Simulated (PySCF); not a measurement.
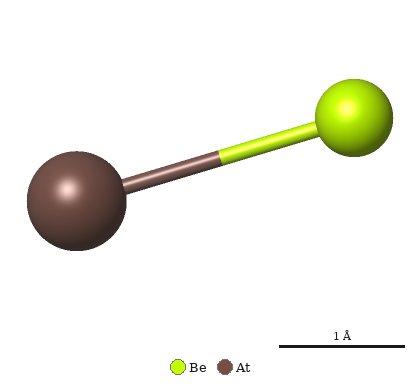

A diatomic species, drawn at its TPSS/def2-SVPD (UKS) bond length. Charge 0, doublet. Singly occupied orbitals: σ↑. Program: PySCF 2.14.0; Be def2-SVPD, At def2-SVPD with ECP60; scalar-relativistic core potentials.

Give the equilibrium distance, the harmonic wavenumber and the dissociation energy to ground-configuration atoms with CCSD/def2-SVPD (UHF); HF/def2-SVPD (UHF); HSE06/def2-SVPD (UKS); MP2/def2-SVPD (UHF); PBE0/def2-SVPD (UKS); SCS-MP2/def2-SVPD (UHF); TPSS/def2-SVPD (UKS).

The species is BeAt.

```csv
level,r_e (Å),ω_e (cm⁻¹),D_e (eV)
CCSD/def2-SVPD (UHF),2.336,533,1.72
HF/def2-SVPD (UHF),2.324,550,1.99
HSE06/def2-SVPD (UKS),2.307,548,2.56
MP2/def2-SVPD (UHF),2.328,545,2.31
PBE0/def2-SVPD (UKS),2.301,552,2.55
SCS-MP2/def2-SVPD (UHF),2.333,539,2.10
TPSS/def2-SVPD (UKS),2.319,534,2.53
```
